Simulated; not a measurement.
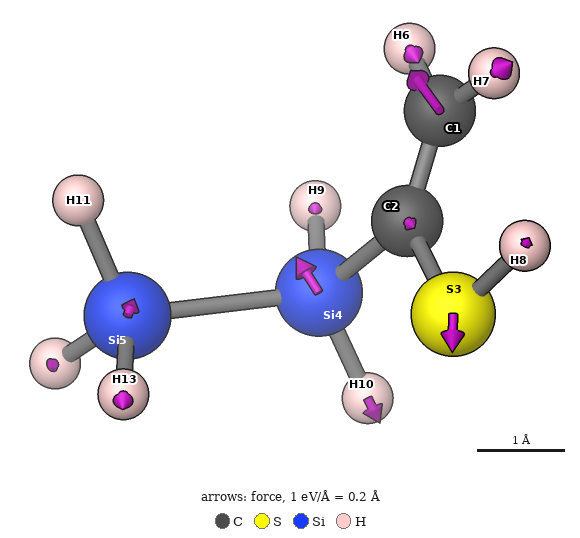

Starting geometry of C$_{2}$H$_{8}$SSi$_{2}$ (coarse preliminary run) with the computed forces as purple arrows. Style: ball-and-stick. Shown from a free direction.

The start comes from a force field.

The calculation used an electronic-structure code, RKS PBE-D4/def2-SVP.

Input
```yaml
crystal:
  periodic: [false, false, false]
  atoms:
    - {symbol: C, position_ang: [-0.260700, -0.104300, 2.113600]}
    - {symbol: C, position_ang: [0.477800, -0.027200, 1.016600]}
    - {symbol: S, position_ang: [1.920100, -0.952800, 0.940900]}
    - {symbol: Si, position_ang: [0.191900, 1.018400, -0.488400]}
    - {symbol: Si, position_ang: [-0.703600, -0.331700, -2.198300]}
    - {symbol: H, position_ang: [-1.225700, 0.538600, 2.163100]}
    - {symbol: H, position_ang: [-0.048300, -0.662200, 2.977000]}
    - {symbol: H, position_ang: [1.973200, -1.471200, 2.178700]}
    - {symbol: H, position_ang: [-0.895600, 2.054000, -0.083500]}
    - {symbol: H, position_ang: [1.339800, 1.740900, -0.905300]}
    - {symbol: H, position_ang: [-1.952500, -1.028700, -1.721400]}
    - {symbol: H, position_ang: [-1.035400, 0.510800, -3.351900]}
    - {symbol: H, position_ang: [0.239100, -1.319400, -2.626300]}
basis:
  gaussian: {orbitals: def2-SVP}
hamiltonian: {xc: pbe, dispersion: d4}
relax: {f_tol: 0.03, max_steps: 200}
```

Run as
```bash
dft run in.yaml --threads 4 --pin off --events-out ev --progress --plain --max-ram 10444MiB
```

What follows when this structure is relaxed?

Answer. It isn't relaxed: the largest force vector, on C1, is 4.70 eV/Å. The final displacements have little in common with the starting forces (cosine between the two patterns 0.13). After 11 geometry steps the energy has fallen by 49.0 kJ/mol. The largest force component goes from 3.7 to 0.011 eV/Å. The forces were under the threshold at step 5 (counted from 0), but the run went on from there. H8 moves most after the best rigid fit: 0.46 Å. Largest moves by element: H 0.46 Å, S 0.33 Å, C 0.24 Å, Si 0.15 Å. Near-neighbour distances that change, for instance: Si4–H10 1.419 → 1.507 Å, Si5–H13 1.431 → 1.504 Å, C1–H6 1.161 → 1.101 Å, C2–S3 1.715 → 1.772 Å. Bond angles that change, for instance: C1–C2–S3 118.3° → 125.5°, C1–C2–Si4 128.2° → 121.3°, C2–C1–H7 126.8° → 122.4°. The run took 18 s on 4 threads of Arm Neoverse V1 (shared host).
